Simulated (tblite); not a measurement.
Run report: C5H10OSi, relaxed scan

The run: relaxed scan of C5H10OSi. Method and program: GFN2-xTB relaxed scan under a harmonic restraint, gas phase (tblite 0.8.0).

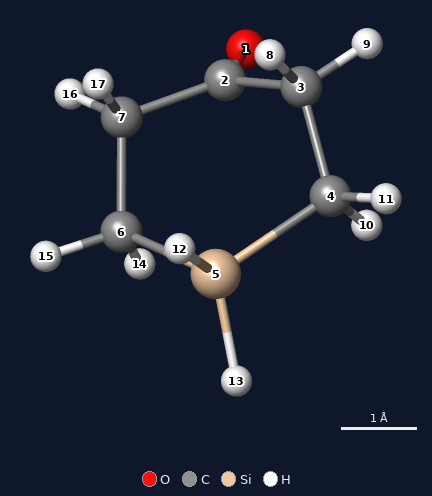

Fig. 1: The input geometry (ball-and-stick view, seen at a tilt; atoms are numbered from 1 in the order of the input).

**Summary**

| quantity | value |
| --- | --- |
| outcome | converged |
| hardware | 1 CPU thread, shared host |
| wall time | 1.2 s |
| peak memory | 0.19 GiB |

**The input**
```
{"job": {"xc": "GFN2-xTB", "basis": "xTB", "coordinate": [["t", [4, 5, 6, 1], 1.0]], "kind": "drive"}, "charge": 0, "multiplicity": 1}
O      2.396946     0.989337     0.116806
C      1.377910     0.422954     0.425769
C      1.163059    -1.052069     0.170167
C      0.167731    -1.257245    -0.979453
Si    -1.485517    -0.398791    -0.596393
C     -0.938214     1.299614     0.061765
C      0.212823     1.145251     1.064694
H      0.778085    -1.523337     1.076657
H      2.125268    -1.505283    -0.080514
H      0.601407    -0.845891    -1.892523
H      0.041680    -2.326661    -1.149355
H     -2.200125    -1.136619     0.454403
H     -2.314049    -0.268900    -1.795997
H     -0.599782     1.930200    -0.762137
H     -1.757030     1.832942     0.545086
H      0.554236     2.127998     1.399031
H     -0.131425     0.578530     1.932084
```

The first line tells a small driver script what to run in tblite; the rest is the geometry in Å.

Run as:
```bash
OMP_NUM_THREADS=1 python <driver script> task.json out
```

**Output**
```
point  coordinate     E/eV
  0     43.400     -587.35997
  1     29.200     -587.29966
  2     14.800     -587.24068
  3      0.100     -587.20513
  4    -14.600     -587.21616
  5    -29.200     -587.26714
  6    -43.400     -587.32727
  7    -57.400     -587.36516
```

Hardware used: one thread of Intel Xeon 6975P-C. The machine was shared with other jobs.
